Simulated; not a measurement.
PtB3: single-point calculation

System: PtB3 (4 atoms in the cell).
Method: DFT, PBE, plane waves, PAW.

The structure was made by swapping elements on the sites of another compound; it need not be a known phase.

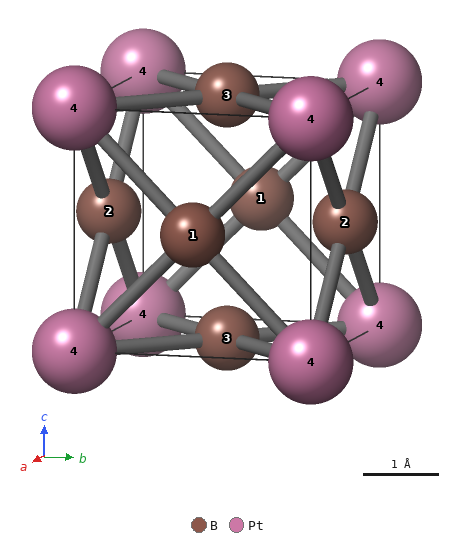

*The structure as given in the input (ball-and-stick view of the cell of the calculation, seen slightly off an axis; atoms are numbered from 1 in the order of the input).*

## Outcome

```json
{"quantity": "outcome", "value": "refused by the program"}
{"quantity": "space group (tolerance 0.01 Å)", "value": "Pm-3m (221)"}
{"quantity": "hardware", "value": "1 thread of Arm Neoverse V1, 24 GiB of memory available, shared host"}
```

## What went wrong

The input was spoiled on purpose: a moment without spin polarisation (`magnetization` and `crystal.atoms[0].spin`). The program refused the input: “inconsistent input (magnetization.spin_polarized): false but per-atom `spin:`, `per_species`, `initial_magnetization`, `magnetic_field`, or `spin_locking` is set”

## Input
```yaml
crystal:
  lattice:
    - [3.3146901219, 0.0, 0.0]
    - [0.0, 3.3146901219, 0.0]
    - [0.0, 0.0, 3.3146901219]
  atoms:
    - { symbol: B, position: [0.0, 0.5, 0.5], spin: 2.0 }
    - { symbol: B, position: [0.5, 0.0, 0.5] }
    - { symbol: B, position: [0.5, 0.5, 0.0] }
    - { symbol: Pt, position: [0.0, 0.0, 0.0] }
basis:
  ecutwfc: 420
kpoints:
  mp_grid: { grid: [14, 14, 14] }
hamiltonian:
  xc: pbe
scf:
  occupations: { method: gaussian, width: 0.1 }
  max_iter: 50
output:
  forces: true
  eigenvalues: true
  stress: true
```

Command:
```bash
dft run input.yaml --threads 1 --pin off --max-ram 2560MiB --backend cpu --events-out ev --progress --plain --runs-dir out
```

## What the program printed
```
Error: inconsistent input (magnetization.spin_polarized): false but per-atom `spin:`, `per_species`, `initial_magnetization`, `magnetic_field`, or `spin_locking` is set
```

Cost: the run behind this (4 atoms in its input) lasted 0.02 s of wall time on one thread of Arm Neoverse V1. The machine was shared with other jobs. The program was a development build.
